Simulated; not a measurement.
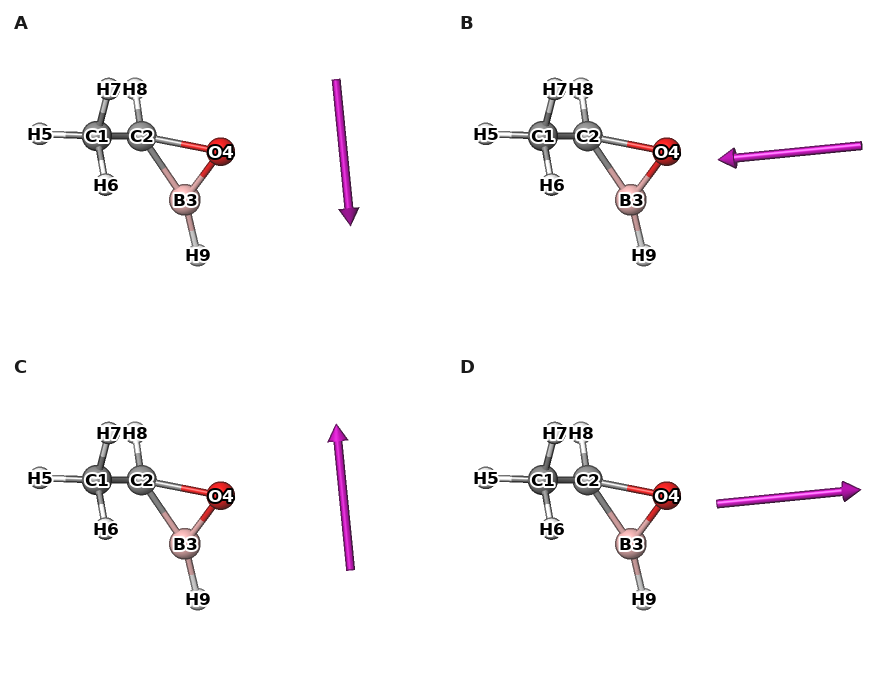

The same molecule four times, each with an arrow. The computed structure is the end point of a PBE0-D4/def2-TZVP optimisation. No frequency run is at hand to confirm it as a minimum. Level of theory: RKS PBE0-D4/def2-TZVP.

Question: Which arrow points along the dipole moment, from the negative to the positive end?

Answer: B. The dipole moment is 1.44 D; it points from the side of O4 to the side of H5 (the outermost atoms at the two ends).

The PBE0-D4/def2-TZVP run behind this (9 atoms in its input) needed 22 s on 2 threads of Arm Neoverse V2. The host was shared, and the program was a development build.
